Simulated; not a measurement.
A series of calculations on CH₆B₂S

Part 1: Relaxation

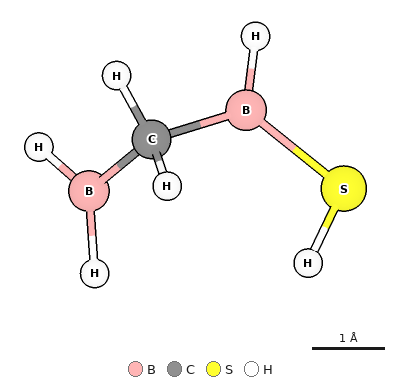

Starting structure of CH₆B₂S. A ball-and-stick model, seen face on.

The run was meant to prepare an end point of a later path (torsion) calculation, from a guessed geometry; whether the relaxed structure still is that end point isn't judged here.

Computed with RKS r2SCAN/6-31G.

Input file:
```yaml
crystal:
  periodic: [false, false, false]
  atoms:
    - { symbol: B, position_ang: [-0.79923, 1.18875, -0.18016] }
    - { symbol: C, position_ang: [-0.30402, 0.01155, 0.7312] }
    - { symbol: B, position_ang: [1.07455, -0.45063, 0.10989] }
    - { symbol: S, position_ang: [1.16105, -1.64142, -1.19259] }
    - { symbol: H, position_ang: [-1.48281, 0.9682, -1.10464] }
    - { symbol: H, position_ang: [-0.45045, 2.28397, 0.03297] }
    - { symbol: H, position_ang: [-0.14162, 0.34455, 1.75529] }
    - { symbol: H, position_ang: [-1.01905, -0.81233, 0.73792] }
    - { symbol: H, position_ang: [2.1003, -0.01127, 0.45912] }
    - { symbol: H, position_ang: [-0.13872, -1.88137, -1.34898] }
basis:
  gaussian: { orbitals: "6-31G" }
hamiltonian:
  xc: r2scan
relax:
  f_tol: 0.015
  max_steps: 40
output:
  orbitals: {}
```

Launched with:
```bash
dft run input.yaml --threads 1 --pin off --max-ram 2048MiB --backend cpu --events-out ev --progress --plain --runs-dir out
```

**Predict the outcome.**

The energy falls by 2.77 kcal/mol in 15 accepted moves (16 points after the start). The largest force component goes from 1.3 to 0.0073 eV/Å. The line search rejected the trial step at point 15 of the run, counted from 0. The atom that moves furthest after the best rigid fit is H10 (0.34 Å). Largest moves by element: H 0.34 Å, S 0.15 Å, B 0.09 Å, C 0.08 Å. Some distances before and after: B3–S4 1.767 → 1.829 Å, S4–H10 1.331 → 1.380 Å, B1–H5 1.171 → 1.199 Å, B3–H9 1.169 → 1.193 Å. Bond angles that change, for instance: B3–C2–H7 109.2° → 106.0°, S4–B3–H9 115.5° → 113.1°, B1–C2–H7 111.3° → 109.0°. The run took roughly 70 core-seconds on a shared host.

Step by step:

```csv
step,"E − E(0), kcal/mol","largest force component, eV/Å",note
0,0.00,1.3268,
1,-2.21,0.5491,
2,-2.43,0.3012,
3,-2.67,0.0978,
4,-2.70,0.0855,
5,-2.72,0.0382,
6,-2.73,0.0257,
7,-2.73,0.0379,
8,-2.74,0.0422,
9,-2.74,0.0336,
10,-2.75,0.0216,
11,-2.75,0.0301,
12,-2.76,0.0223,
13,-2.77,0.0243,
14,-2.77,0.0203,
15,-2.77,0.0272,rejected
16,-2.77,0.0073,
```

The structure at the end:

```xyz
10

B    -0.7918    1.2567   -0.1235
C    -0.3649   -0.0157    0.6812
B     1.0282   -0.4122    0.0794
S     1.2722   -1.7388   -1.1560
H    -1.6174    1.1835   -0.9899
H    -0.2634    2.3122    0.0855
H    -0.1737    0.2698    1.7290
H    -1.1003   -0.8267    0.6233
H     2.0363    0.1636    0.3523
H    -0.0252   -2.1926   -1.2814
```

The end point in the same view:

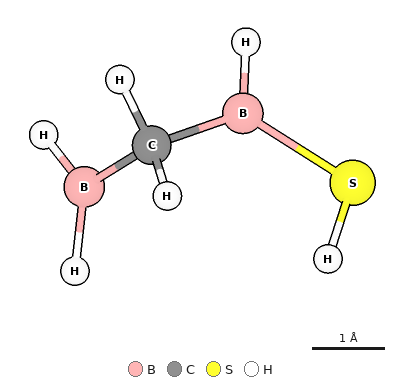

Part 2: Relaxation

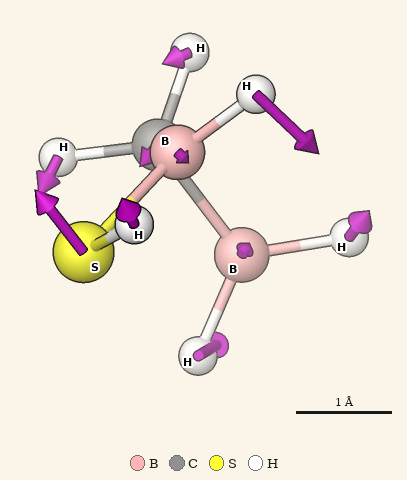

This is a relaxation of CH$_{6}$B$_{2}$S. The starting structure is drawn; purple arrows show the displacements, magnified 3 times. The two geometries are superimposed by the best rigid fit.

Style: ball-and-stick. Shown from a free direction.

The run was meant to prepare an end point of a later path (torsion) calculation, from a guessed geometry; whether the relaxed structure still is that end point isn't judged here.

All numbers below come from RKS r2SCAN/6-31G. (no spin polarisation; force threshold 0.015 eV/Å; at most 40 steps)

What happened in the run?

Answer. The atom that moves furthest after the best rigid fit is an H atom (0.33 Å). By element the largest moves are H 0.33 Å, S 0.30 Å, C 0.10 Å, B 0.07 Å. Near-neighbour distances that change, for instance: B–S 1.767 → 1.833 Å, H–S 1.331 → 1.376 Å, B–H 1.171 → 1.198 Å, B–C 1.581 → 1.566 Å. Among the angles between lasting bonds that change: B–C–H 109.2° → 105.1°, B–C–H 111.3° → 108.1°, C–B–S 122.0° → 119.1°. Over 9 accepted moves (11 points after the start) the energy falls by 13.1 kJ/mol. The largest force component goes from 1.2 to 0.004 eV/Å. The line search rejected the trial steps at points 3, 10 of the run, counted from 0. The forces were under the threshold at step 8 (counted from 0), but the run went on from there. The run took about 50 core-seconds on a shared host.

Part 3: Path

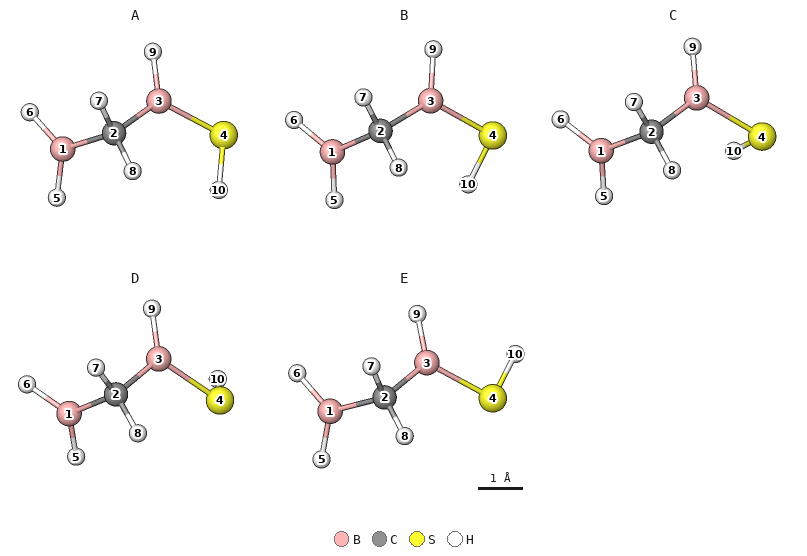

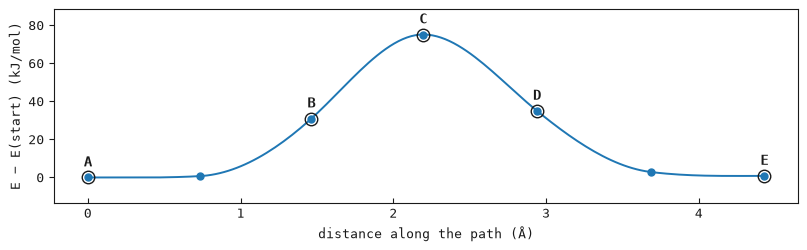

A search for the minimum-energy path of CH₆B₂S by the nudged elastic band. Images are numbered from 0 (start) to 6 (end). Frames A to E are images 0, 2, 3, 4, 6. The picture is a ball-and-stick view, seen face on.

These are results of RKS r2SCAN/6-31G, not measurements. Run with 5 movable images; climbing image; force threshold 0.05 eV/Å; iteration limit 60; starting path through a guess of the saddle point.

Question: What happens along the path, and what is the barrier?

Answer: The motion is a rotation about the B3–S4 bond by about 180°. No bond forms or breaks between the ends. Bond angles that change up to the highest image, for instance: B3–S4–H10 100.0° → 94.9°, S4–B3–H9 113.1° → 117.1°. Forward barrier 75.2 kJ/mol, backward barrier 74.3 kJ/mol, with image 3 at the top; the reaction energy is +0.8 kJ/mol. The band converged in 8 iterations. The largest component of the band force went from 18 to 0.044 eV/Å. The climbing image converged on the top of the path. Its vibrational analysis gives 2 imaginary modes over 30i cm⁻¹, so it isn't confirmed as a transition state.

The run took about 2.9 core-minutes on a shared host.
